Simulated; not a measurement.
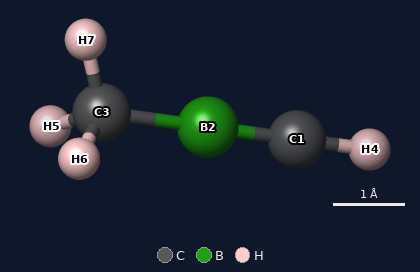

**Figure 1.** The structure as given in the input (ball-and-stick view, seen at a tilt; atoms are numbered from 1 in the order of the input).

# Molecular dynamics of C$_{2}$H$_{4}$B (charge −1) (part 1 of 4)

System: C$_{2}$H$_{4}$B, charge −1.
Method: UKS BLYP/6-31G*.

It belongs to a series of runs on one base structure; here: dynamics from the start. Figures and captions count atoms from 1; the log counts them from 0 in places.

**What the program printed**
```
Engine: dft, aarch64-unknown-linux-gnu
Functional definition: BLYP
  parameter beta = 0.0042
  parameter a = 0.04918
  parameter b = 0.132
  parameter c = 0.2533
  parameter d = 0.349
  exchange = b88_x(beta = beta)
  correlation = lyp_c(a = a, b = b, c = c, d = d)
647 factors; their error is unknown
mean field evaluation 1: about -2804.6912 eV, gradient 3.5e1 eV
mean field evaluation 2: about -2775.1073 eV, gradient 6.6e1 eV
mean field evaluation 4: about -2811.1462 eV, gradient 4.5e0 eV
mean field evaluation 8: about -2811.2704 eV, gradient 8.1e-2 eV
mean field evaluation 16: about -2811.2306 eV, gradient 2.9e-5 eV
mean field -2811.23064355 eV, -103.3108206299 hartree, gradient 2.9e-5 eV, S^2 0.000000; 0 other end points of the search recorded, 0 dependent functions left out
the calculation of the forces begins
reference -2811.23091445 eV, -103.3108305854 hartree; 11, 11 occupied and 42, 42 virtual orbitals, 647 factors
md step     0: t =     0.00 fs  T =  2000.0 K  F+E_penalty+E_count = -2811.23064355 eV  E_kin = 1.292600 eV  conserved = -2809.93804356 eV  (27 SCF iters)
these checks for a lower state are left out or cut short: starts, cluster_reference, orbital_swaps, neighbouring_geometries, increment
647 factors; their error is unknown
mean field -2811.21966860 eV, -103.3104173079 hartree, gradient 1.9e-5 eV, S^2 0.000000; 0 other end points of the search recorded, 0 dependent functions left out
the calculation of the forces begins
reference -2811.21993932 eV, -103.3104272566 hartree; 11, 11 occupied and 42, 42 virtual orbitals, 647 factors
md step     1: t =     0.25 fs  T =  1982.9 K  F+E_penalty+E_count = -2811.21966860 eV  E_kin = 1.281559 eV  conserved = -2809.93810916 eV  (31 SCF iters)
[... from here on the SCF iterations and repeated set-up lines of each step are left out, up to the last step ...]
md step     2: t =     0.50 fs  T =  1932.3 K  F+E_penalty+E_count = -2811.18693051 eV  E_kin = 1.248857 eV  conserved = -2809.93807364 eV  (31 SCF iters)
md step     3: t =     0.75 fs  T =  1849.8 K  F+E_penalty+E_count = -2811.13346780 eV  E_kin = 1.195555 eV  conserved = -2809.93791349 eV  (31 SCF iters)
md step     4: t =     1.00 fs  T =  1740.1 K  F+E_penalty+E_count = -2811.06226198 eV  E_kin = 1.124649 eV  conserved = -2809.93761600 eV  (31 SCF iters)
md step     5: t =     1.25 fs  T =  1611.0 K  F+E_penalty+E_count = -2810.97838289 eV  E_kin = 1.041198 eV  conserved = -2809.93719137 eV  (31 SCF iters)
md step     6: t =     1.50 fs  T =  1473.2 K  F+E_penalty+E_count = -2810.88878394 eV  E_kin = 0.952114 eV  conserved = -2809.93668185 eV  (31 SCF iters)
md step     7: t =     1.75 fs  T =  1339.1 K  F+E_penalty+E_count = -2810.80161673 eV  E_kin = 0.865474 eV  conserved = -2809.93616298 eV  (31 SCF iters)
md step     8: t =     2.00 fs  T =  1221.4 K  F+E_penalty+E_count = -2810.72506297 eV  E_kin = 0.789363 eV  conserved = -2809.93573010 eV  (31 SCF iters)
md step     9: t =     2.25 fs  T =  1130.2 K  F+E_penalty+E_count = -2810.66588994 eV  E_kin = 0.730462 eV  conserved = -2809.93547181 eV  (30 SCF iters)
md step    10: t =     2.50 fs  T =  1071.9 K  F+E_penalty+E_count = -2810.62812451 eV  E_kin = 0.692746 eV  conserved = -2809.93543922 eV  (32 SCF iters)
md step    11: t =     2.75 fs  T =  1047.1 K  F+E_penalty+E_count = -2810.61229012 eV  E_kin = 0.676744 eV  conserved = -2809.93562671 eV  (32 SCF iters)
md step    12: t =     3.00 fs  T =  1051.5 K  F+E_penalty+E_count = -2810.61548493 eV  E_kin = 0.679615 eV  conserved = -2809.93597440 eV  (32 SCF iters)
md step    13: t =     3.25 fs  T =  1076.9 K  F+E_penalty+E_count = -2810.63226586 eV  E_kin = 0.696007 eV  conserved = -2809.93639144 eV  (32 SCF iters)
md step    14: t =     3.50 fs  T =  1113.1 K  F+E_penalty+E_count = -2810.65600603 eV  E_kin = 0.719385 eV  conserved = -2809.93678688 eV  (31 SCF iters)
md step    15: t =     3.75 fs  T =  1150.2 K  F+E_penalty+E_count = -2810.68027355 eV  E_kin = 0.743383 eV  conserved = -2809.93709436 eV  (32 SCF iters)
md step    16: t =     4.00 fs  T =  1180.3 K  F+E_penalty+E_count = -2810.69986424 eV  E_kin = 0.762829 eV  conserved = -2809.93728260 eV  (32 SCF iters)
md step    17: t =     4.25 fs  T =  1198.0 K  F+E_penalty+E_count = -2810.71132496 eV  E_kin = 0.774268 eV  conserved = -2809.93735174 eV  (30 SCF iters)
md step    18: t =     4.50 fs  T =  1200.7 K  F+E_penalty+E_count = -2810.71300387 eV  E_kin = 0.776029 eV  conserved = -2809.93732290 eV  (32 SCF iters)
md step    19: t =     4.75 fs  T =  1188.2 K  F+E_penalty+E_count = -2810.70477636 eV  E_kin = 0.767954 eV  conserved = -2809.93722606 eV  (32 SCF iters)
md step    20: t =     5.00 fs  T =  1162.0 K  F+E_penalty+E_count = -2810.68762007 eV  E_kin = 0.750992 eV  conserved = -2809.93709130 eV  (32 SCF iters)
md step    21: t =     5.25 fs  T =  1124.5 K  F+E_penalty+E_count = -2810.66317537 eV  E_kin = 0.726757 eV  conserved = -2809.93694315 eV  (33 SCF iters)
md step    22: t =     5.50 fs  T =  1078.7 K  F+E_penalty+E_count = -2810.63337481 eV  E_kin = 0.697163 eV  conserved = -2809.93679905 eV  (33 SCF iters)
md step    23: t =     5.75 fs  T =  1027.6 K  F+E_penalty+E_count = -2810.60017284 eV  E_kin = 0.664155 eV  conserved = -2809.93666927 eV  (33 SCF iters)
md step    24: t =     6.00 fs  T =   974.1 K  F+E_penalty+E_count = -2810.56537706 eV  E_kin = 0.629535 eV  conserved = -2809.93655877 eV  (33 SCF iters)
md step    25: t =     6.25 fs  T =   920.4 K  F+E_penalty+E_count = -2810.53056277 eV  E_kin = 0.594877 eV  conserved = -2809.93646816 eV  (33 SCF iters)
md step    26: t =     6.50 fs  T =   868.8 K  F+E_penalty+E_count = -2810.49705046 eV  E_kin = 0.561502 eV  conserved = -2809.93639571 eV  (33 SCF iters)
md step    27: t =     6.75 fs  T =   820.8 K  F+E_penalty+E_count = -2810.46592252 eV  E_kin = 0.530498 eV  conserved = -2809.93633815 eV  (33 SCF iters)
md step    28: t =     7.00 fs  T =   777.9 K  F+E_penalty+E_count = -2810.43806230 eV  E_kin = 0.502750 eV  conserved = -2809.93629198 eV  (33 SCF iters)
md step    29: t =     7.25 fs  T =   741.1 K  F+E_penalty+E_count = -2810.41419956 eV  E_kin = 0.478992 eV  conserved = -2809.93625385 eV  (33 SCF iters)
md step    30: t =     7.50 fs  T =   711.5 K  F+E_penalty+E_count = -2810.39495375 eV  E_kin = 0.459846 eV  conserved = -2809.93622121 eV  (33 SCF iters)
md step    31: t =     7.75 fs  T =   689.9 K  F+E_penalty+E_count = -2810.38086715 eV  E_kin = 0.445857 eV  conserved = -2809.93619233 eV  (33 SCF iters)
md step    32: t =     8.00 fs  T =   676.9 K  F+E_penalty+E_count = -2810.37242525 eV  E_kin = 0.437512 eV  conserved = -2809.93616664 eV  (33 SCF iters)
md step    33: t =     8.25 fs  T =   673.4 K  F+E_penalty+E_count = -2810.37006094 eV  E_kin = 0.435243 eV  conserved = -2809.93614453 eV  (33 SCF iters)
md step    34: t =     8.50 fs  T =   679.9 K  F+E_penalty+E_count = -2810.37414289 eV  E_kin = 0.439419 eV  conserved = -2809.93612772 eV  (34 SCF iters)
md step    35: t =     8.75 fs  T =   696.8 K  F+E_penalty+E_count = -2810.38494682 eV  E_kin = 0.450314 eV  conserved = -2809.93611892 eV  (34 SCF iters)
md step    36: t =     9.00 fs  T =   724.2 K  F+E_penalty+E_count = -2810.40261200 eV  E_kin = 0.468065 eV  conserved = -2809.93612177 eV  (30 SCF iters)
md step    37: t =     9.25 fs  T =   762.2 K  F+E_penalty+E_count = -2810.42708540 eV  E_kin = 0.492616 eV  conserved = -2809.93614035 eV  (34 SCF iters)
md step    38: t =     9.50 fs  T =   810.2 K  F+E_penalty+E_count = -2810.45806022 eV  E_kin = 0.523659 eV  conserved = -2809.93617876 eV  (34 SCF iters)
md step    39: t =     9.75 fs  T =   867.4 K  F+E_penalty+E_count = -2810.49491665 eV  E_kin = 0.560571 eV  conserved = -2809.93624029 eV  (34 SCF iters)
md step    40: t =    10.00 fs  T =   932.0 K  F+E_penalty+E_count = -2810.53667624 eV  E_kin = 0.602374 eV  conserved = -2809.93632670 eV  (34 SCF iters)
md step    41: t =    10.25 fs  T =  1002.2 K  F+E_penalty+E_count = -2810.58197981 eV  E_kin = 0.647710 eV  conserved = -2809.93643800 eV  (34 SCF iters)
md step    42: t =    10.50 fs  T =  1075.1 K  F+E_penalty+E_count = -2810.62909516 eV  E_kin = 0.694850 eV  conserved = -2809.93657195 eV  (33 SCF iters)
md step    43: t =    10.75 fs  T =  1147.7 K  F+E_penalty+E_count = -2810.67595724 eV  E_kin = 0.741734 eV  conserved = -2809.93672471 eV  (33 SCF iters)
md step    44: t =    11.00 fs  T =  1216.2 K  F+E_penalty+E_count = -2810.72023572 eV  E_kin = 0.786035 eV  conserved = -2809.93689105 eV  (33 SCF iters)
md step    45: t =    11.25 fs  T =  1276.9 K  F+E_penalty+E_count = -2810.75942404 eV  E_kin = 0.825253 eV  conserved = -2809.93706492 eV  (32 SCF iters)
md step    46: t =    11.50 fs  T =  1325.7 K  F+E_penalty+E_count = -2810.79094360 eV  E_kin = 0.856815 eV  conserved = -2809.93723938 eV  (32 SCF iters)
md step    47: t =    11.75 fs  T =  1358.8 K  F+E_penalty+E_count = -2810.81226333 eV  E_kin = 0.878195 eV  conserved = -2809.93740587 eV  (32 SCF iters)
md step    48: t =    12.00 fs  T =  1372.5 K  F+E_penalty+E_count = -2810.82104351 eV  E_kin = 0.887062 eV  conserved = -2809.93755353 eV  (32 SCF iters)
md step    49: t =    12.25 fs  T =  1363.9 K  F+E_penalty+E_count = -2810.81531753 eV  E_kin = 0.881460 eV  conserved = -2809.93766723 eV  (32 SCF iters)
md step    50: t =    12.50 fs  T =  1330.7 K  F+E_penalty+E_count = -2810.79373115 eV  E_kin = 0.860052 eV  conserved = -2809.93772722 eV  (33 SCF iters)
md step    51: t =    12.75 fs  T =  1272.5 K  F+E_penalty+E_count = -2810.75584557 eV  E_kin = 0.822418 eV  conserved = -2809.93770969 eV  (33 SCF iters)
md step    52: t =    13.00 fs  T =  1190.5 K  F+E_penalty+E_count = -2810.70248821 eV  E_kin = 0.769405 eV  conserved = -2809.93759096 eV  (33 SCF iters)
md step    53: t =    13.25 fs  T =  1088.4 K  F+E_penalty+E_count = -2810.63608892 eV  E_kin = 0.703454 eV  conserved = -2809.93735418 eV  (33 SCF iters)
md step    54: t =    13.50 fs  T =   972.9 K  F+E_penalty+E_count = -2810.56089179 eV  E_kin = 0.628806 eV  conserved = -2809.93700013 eV  (33 SCF iters)
md step    55: t =    13.75 fs  T =   853.2 K  F+E_penalty+E_count = -2810.48289106 eV  E_kin = 0.551426 eV  conserved = -2809.93655721 eV  (30 SCF iters)
md step    56: t =    14.00 fs  T =   740.4 K  F+E_penalty+E_count = -2810.40935137 eV  E_kin = 0.478517 eV  conserved = -2809.93608487 eV  (33 SCF iters)
md step    57: t =    14.25 fs  T =   646.1 K  F+E_penalty+E_count = -2810.34786514 eV  E_kin = 0.417590 eV  conserved = -2809.93566687 eV  (34 SCF iters)
md step    58: t =    14.50 fs  T =   580.5 K  F+E_penalty+E_count = -2810.30506643 eV  E_kin = 0.375196 eV  conserved = -2809.93539040 eV  (33 SCF iters)
md step    59: t =    14.75 fs  T =   550.3 K  F+E_penalty+E_count = -2810.28531337 eV  E_kin = 0.355637 eV  conserved = -2809.93531794 eV  (33 SCF iters)
md step    60: t =    15.00 fs  T =   557.1 K  F+E_penalty+E_count = -2810.28975175 eV  E_kin = 0.360051 eV  conserved = -2809.93546441 eV  (33 SCF iters)
md step    61: t =    15.25 fs  T =   597.6 K  F+E_penalty+E_count = -2810.31609371 eV  E_kin = 0.386198 eV  conserved = -2809.93579088 eV  (34 SCF iters)
md step    62: t =    15.50 fs  T =   663.8 K  F+E_penalty+E_count = -2810.35919817 eV  E_kin = 0.429020 eV  conserved = -2809.93621938 eV  (34 SCF iters)
md step    63: t =    15.75 fs  T =   745.5 K  F+E_penalty+E_count = -2810.41224170 eV  E_kin = 0.481791 eV  conserved = -2809.93665998 eV  (34 SCF iters)
md step    64: t =    16.00 fs  T =   831.6 K  F+E_penalty+E_count = -2810.46808394 eV  E_kin = 0.537448 eV  conserved = -2809.93703732 eV  (34 SCF iters)
md step    65: t =    16.25 fs  T =   912.5 K  F+E_penalty+E_count = -2810.52043606 eV  E_kin = 0.589748 eV  conserved = -2809.93730617 eV  (34 SCF iters)
md step    66: t =    16.50 fs  T =   981.0 K  F+E_penalty+E_count = -2810.56459405 eV  E_kin = 0.633998 eV  conserved = -2809.93745278 eV  (34 SCF iters)
md step    67: t =    16.75 fs  T =  1032.5 K  F+E_penalty+E_count = -2810.59769699 eV  E_kin = 0.667324 eV  conserved = -2809.93748850 eV  (33 SCF iters)
md step    68: t =    17.00 fs  T =  1065.4 K  F+E_penalty+E_count = -2810.61860635 eV  E_kin = 0.688558 eV  conserved = -2809.93743795 eV  (33 SCF iters)
md step    69: t =    17.25 fs  T =  1079.9 K  F+E_penalty+E_count = -2810.62756660 eV  E_kin = 0.697910 eV  conserved = -2809.93732987 eV  (33 SCF iters)
md step    70: t =    17.50 fs  T =  1077.8 K  F+E_penalty+E_count = -2810.62578935 eV  E_kin = 0.696562 eV  conserved = -2809.93719056 eV  (33 SCF iters)
md step    71: t =    17.75 fs  T =  1061.9 K  F+E_penalty+E_count = -2810.61506117 eV  E_kin = 0.686276 eV  conserved = -2809.93704023 eV  (33 SCF iters)
md step    72: t =    18.00 fs  T =  1035.2 K  F+E_penalty+E_count = -2810.59742841 eV  E_kin = 0.669080 eV  conserved = -2809.93689303 eV  (33 SCF iters)
md step    73: t =    18.25 fs  T =  1001.2 K  F+E_penalty+E_count = -2810.57497151 eV  E_kin = 0.647045 eV  conserved = -2809.93675720 eV  (30 SCF iters)
md step    74: t =    18.50 fs  T =   962.6 K  F+E_penalty+E_count = -2810.54966537 eV  E_kin = 0.622139 eV  conserved = -2809.93663627 eV  (33 SCF iters)
md step    75: t =    18.75 fs  T =   922.4 K  F+E_penalty+E_count = -2810.52330995 eV  E_kin = 0.596161 eV  conserved = -2809.93653056 eV  (33 SCF iters)
md step    76: t =    19.00 fs  T =   883.1 K  F+E_penalty+E_count = -2810.49751118 eV  E_kin = 0.570720 eV  conserved = -2809.93643835 eV  (34 SCF iters)
md step    77: t =    19.25 fs  T =   846.7 K  F+E_penalty+E_count = -2810.47369252 eV  E_kin = 0.547240 eV  conserved = -2809.93635741 eV  (35 SCF iters)
md step    78: t =    19.50 fs  T =   815.4 K  F+E_penalty+E_count = -2810.45311631 eV  E_kin = 0.526986 eV  conserved = -2809.93628623 eV  (35 SCF iters)
md step    79: t =    19.75 fs  T =   790.8 K  F+E_penalty+E_count = -2810.43689686 eV  E_kin = 0.511076 eV  conserved = -2809.93622481 eV  (34 SCF iters)
md step    80: t =    20.00 fs  T =   774.4 K  F+E_penalty+E_count = -2810.42599232 eV  E_kin = 0.500465 eV  conserved = -2809.93617521 eV  (35 SCF iters)
md step    81: t =    20.25 fs  T =   767.3 K  F+E_penalty+E_count = -2810.42116926 eV  E_kin = 0.495922 eV  conserved = -2809.93614104 eV  (35 SCF iters)
md step    82: t =    20.50 fs  T =   770.5 K  F+E_penalty+E_count = -2810.42294573 eV  E_kin = 0.497961 eV  conserved = -2809.93612665 eV  (34 SCF iters)
md step    83: t =    20.75 fs  T =   784.1 K  F+E_penalty+E_count = -2810.43152713 eV  E_kin = 0.506789 eV  conserved = -2809.93613540 eV  (35 SCF iters)
md step    84: t =    21.00 fs  T =   808.1 K  F+E_penalty+E_count = -2810.44675691 eV  E_kin = 0.522251 eV  conserved = -2809.93616842 eV  (34 SCF iters)
md step    85: t =    21.25 fs  T =   841.4 K  F+E_penalty+E_count = -2810.46810187 eV  E_kin = 0.543819 eV  conserved = -2809.93622379 eV  (34 SCF iters)
md step    86: t =    21.50 fs  T =   882.9 K  F+E_penalty+E_count = -2810.49468367 eV  E_kin = 0.570624 eV  conserved = -2809.93629659 eV  (35 SCF iters)
md step    87: t =    21.75 fs  T =   930.7 K  F+E_penalty+E_count = -2810.52535483 eV  E_kin = 0.601527 eV  conserved = -2809.93638012 eV  (35 SCF iters)
md step    88: t =    22.00 fs  T =   982.9 K  F+E_penalty+E_count = -2810.55880257 eV  E_kin = 0.635225 eV  conserved = -2809.93646720 eV  (33 SCF iters)
md step    89: t =    22.25 fs  T =  1037.2 K  F+E_penalty+E_count = -2810.59365741 eV  E_kin = 0.670354 eV  conserved = -2809.93655256 eV  (34 SCF iters)
md step    90: t =    22.50 fs  T =  1091.7 K  F+E_penalty+E_count = -2810.62857838 eV  E_kin = 0.705578 eV  conserved = -2809.93663350 eV  (34 SCF iters)
md step    91: t =    22.75 fs  T =  1144.4 K  F+E_penalty+E_count = -2810.66229797 eV  E_kin = 0.739628 eV  conserved = -2809.93671070 eV  (30 SCF iters)
md step    92: t =    23.00 fs  T =  1193.4 K  F+E_penalty+E_count = -2810.69361808 eV  E_kin = 0.771301 eV  conserved = -2809.93678789 eV  (34 SCF iters)
md step    93: t =    23.25 fs  T =  1236.9 K  F+E_penalty+E_count = -2810.72136240 eV  E_kin = 0.799415 eV  conserved = -2809.93687070 eV  (34 SCF iters)
md step    94: t =    23.50 fs  T =  1273.0 K  F+E_penalty+E_count = -2810.74430255 eV  E_kin = 0.822731 eV  conserved = -2809.93696496 eV  (33 SCF iters)
md step    95: t =    23.75 fs  T =  1299.5 K  F+E_penalty+E_count = -2810.76108303 eV  E_kin = 0.839888 eV  conserved = -2809.93707453 eV  (34 SCF iters)
md step    96: t =    24.00 fs  T =  1314.2 K  F+E_penalty+E_count = -2810.77017661 eV  E_kin = 0.849355 eV  conserved = -2809.93719925 eV  (33 SCF iters)
md step    97: t =    24.25 fs  T =  1314.3 K  F+E_penalty+E_count = -2810.76990264 eV  E_kin = 0.849452 eV  conserved = -2809.93733279 eV  (32 SCF iters)
md step    98: t =    24.50 fs  T =  1297.3 K  F+E_penalty+E_count = -2810.75853959 eV  E_kin = 0.838467 eV  conserved = -2809.93746050 eV  (33 SCF iters)
md step    99: t =    24.75 fs  T =  1260.8 K  F+E_penalty+E_count = -2810.73455789 eV  E_kin = 0.814886 eV  conserved = -2809.93755897 eV  (33 SCF iters)
md step   100: t =    25.00 fs  T =  1203.4 K  F+E_penalty+E_count = -2810.69698036 eV  E_kin = 0.777755 eV  conserved = -2809.93759687 eV  (32 SCF iters)
md step   101: t =    25.25 fs  T =  1125.1 K  F+E_penalty+E_count = -2810.64584900 eV  E_kin = 0.727143 eV  conserved = -2809.93753972 eV  (33 SCF iters)
md step   102: t =    25.50 fs  T =  1028.4 K  F+E_penalty+E_count = -2810.58272343 eV  E_kin = 0.664630 eV  conserved = -2809.93735864 eV  (33 SCF iters)
```

Time and hardware: the BLYP/6-31G* dynamics run behind this (7 atoms in its input) needed 10 min (wall time) on one thread of Arm Neoverse V2, with a peak memory of 0.11 GiB. The command was `dft run input.yaml --threads 1 --pin off --max-ram 2048MiB --backend cpu --events-out ev --progress --plain --runs-dir out`. The host was shared with other jobs. The program was a development build.
